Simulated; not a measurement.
# Calculations on CH₇FN₂Si

Part 1: Relaxation

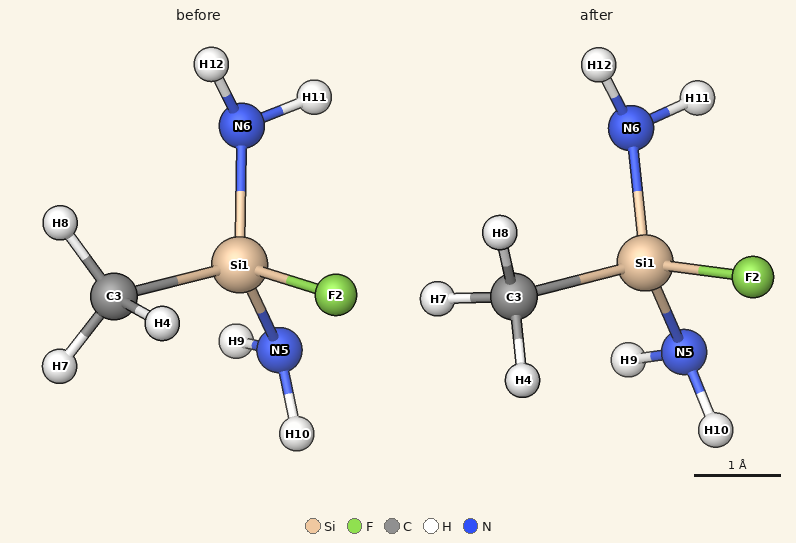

The structure of CH7FN2Si before (left) and after (right) a relaxation, at one scale.

A ball-and-stick model, seen from a free direction.

The run was meant to prepare an end point of a later path (reaction) calculation, from a guessed geometry; whether the relaxed structure still is that end point isn't judged here.

The calculation used RKS B3LYP/cc-pVDZ. Set-up: no spin polarisation; force threshold 0.03 eV/Å; at most 50 steps.

### Describe what moved and what it gained.

The atom that moves furthest after the best rigid fit is H4 (0.89 Å). Largest moves by element: H 0.89 Å, F 0.31 Å, N 0.12 Å, Si 0.11 Å, C 0.03 Å. Near-neighbour distances that change, for instance: C3–H4 1.088 → 1.103 Å, Si1–C3 1.863 → 1.875 Å, Si1–F2 1.673 → 1.662 Å, Si1–N5 1.731 → 1.738 Å. Bond angles that change, for instance: Si1–C3–H4 96.4° → 110.5°, F2–Si1–C3 94.8° → 105.2°, Si1–C3–H8 115.6° → 111.2°. Among other motions, groups turn about Si1–C3 by about 50°. The energy falls by 22.5 kJ/mol in 11 accepted moves (15 points after the start). Largest force component: 0.69 eV/Å at the start, 0.025 eV/Å at the end. The line search rejected the trial steps at points 2, 7, 11, 13 of the run, counted from 0.

Part 2: Relaxation

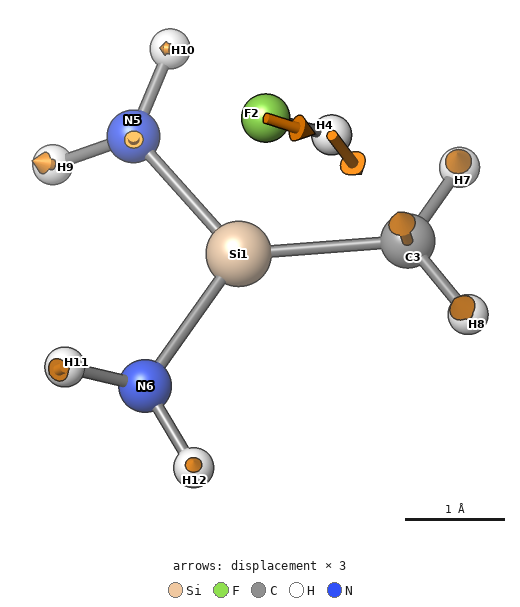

This is a relaxation of CH$_{7}$FN$_{2}$Si. The starting structure is drawn; orange arrows show the displacements, 3 times their true length. The two geometries are superimposed by the best rigid fit.

Style: ball-and-stick. Shown at a tilt.

The run was meant to prepare an end point of a later path (reaction) calculation, from a guessed geometry; whether the relaxed structure still is that end point isn't judged here.

Method: RKS B3LYP/cc-pVDZ.

The input:
```yaml
crystal:
  periodic: [false, false, false]
  atoms:
    - { symbol: Si, position_ang: [-0.300653, 0.268926, -0.162669] }
    - { symbol: F, position_ang: [1.664677, -1.635481, 1.020033] }
    - { symbol: C, position_ang: [0.894883, 0.311905, -1.393089] }
    - { symbol: H, position_ang: [1.776063, -1.114433, 0.26885] }
    - { symbol: "N", position_ang: [-0.32702, 1.266811, 1.231359] }
    - { symbol: "N", position_ang: [-1.680156, -0.762469, -0.108082] }
    - { symbol: H, position_ang: [1.568191, 1.165971, -1.487261] }
    - { symbol: H, position_ang: [0.914407, -0.427983, -2.195894] }
    - { symbol: H, position_ang: [-1.212806, 1.625767, 1.575558] }
    - { symbol: H, position_ang: [0.432229, 1.920199, 1.398754] }
    - { symbol: H, position_ang: [-1.876759, -1.255168, 0.761428] }
    - { symbol: H, position_ang: [-1.853056, -1.364144, -0.909188] }
basis:
  gaussian: { orbitals: cc-pVDZ }
hamiltonian:
  xc: b3lyp
relax:
  f_tol: 0.03
  max_steps: 50
```

Launched with:
```bash
dft run input.yaml --threads 2 --pin off --max-ram 3072MiB --backend cpu --events-out ev --progress --plain --runs-dir out
```

**What happened in the run?**

H4 moves most after the best rigid fit: 0.28 Å. By element the largest moves are H 0.28 Å, F 0.21 Å, C 0.19 Å, N 0.07 Å, Si 0.02 Å. Among the contacts that change: F2–H4 0.921 → 0.970 Å, Si1–C3 1.716 → 1.725 Å, Si1–N6 1.723 → 1.716 Å, Si1–N5 1.715 → 1.707 Å. Bond angles that change, for instance: Si1–N5–H9 119.6° → 122.6°, Si1–N5–H10 119.8° → 121.8°. After 8 accepted moves (11 points after the start) the energy has fallen by 0.109 eV. The largest force component goes from 1.2 to 0.015 eV/Å. The line search rejected the trial steps at points 2, 4, 10 of the run, counted from 0.

Limits of the set-up: the start holds two separate molecules, 2.4 Å apart at their closest, whose relative position is a soft coordinate and is computed without a dispersion correction.

Part 3: Path

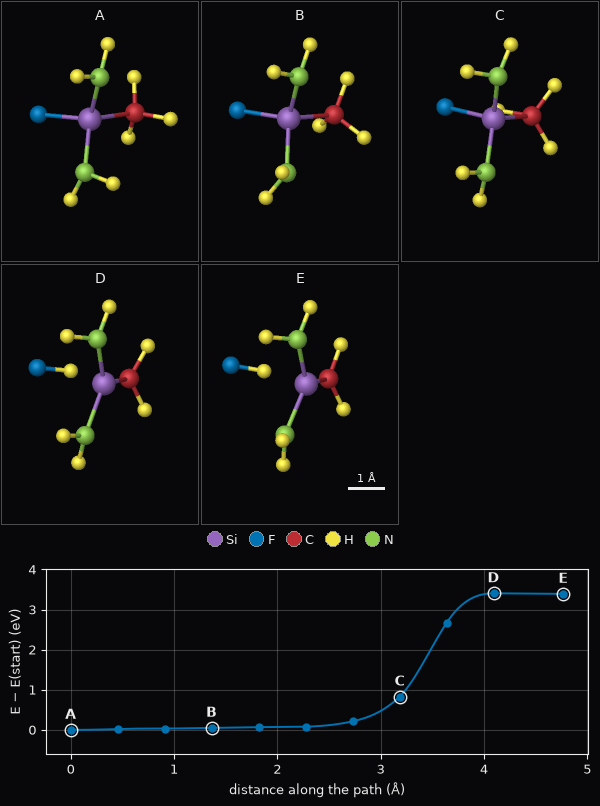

A search for the minimum-energy path of CH$_{7}$FN$_{2}$Si by the nudged elastic band. Images are numbered from 0 (start) to 10 (end). Frames A to E are images 0, 3, 7, 9, 10. Style: ball-and-stick. Shown from a free direction.

These are results of RKS B3LYP/cc-pVDZ, not measurements. Run with 9 movable images; climbing image; force threshold 0.03 eV/Å; iteration limit 60; starting path through a guess of the saddle point.

Question: Describe the mechanism and the energy profile.

Answer: Forward barrier 3.41 eV, backward barrier 0.01 eV, with image 9 at the top; the reaction energy is +3.39 eV. Breaking: C–H (1.10 → 1.89 Å), F–Si (1.66 → 2.88 Å). Forming: F–H (2.99 → 0.97 Å). The band is converged. At the top, the vibrational analysis gives one imaginary mode (176i cm⁻¹), as a transition state must have.

The run took 13 min on 2 threads of Intel(R) Xeon(R) Platinum 8488C (Sapphire Rapids), with other jobs on the host, peak memory 0.26 GiB.
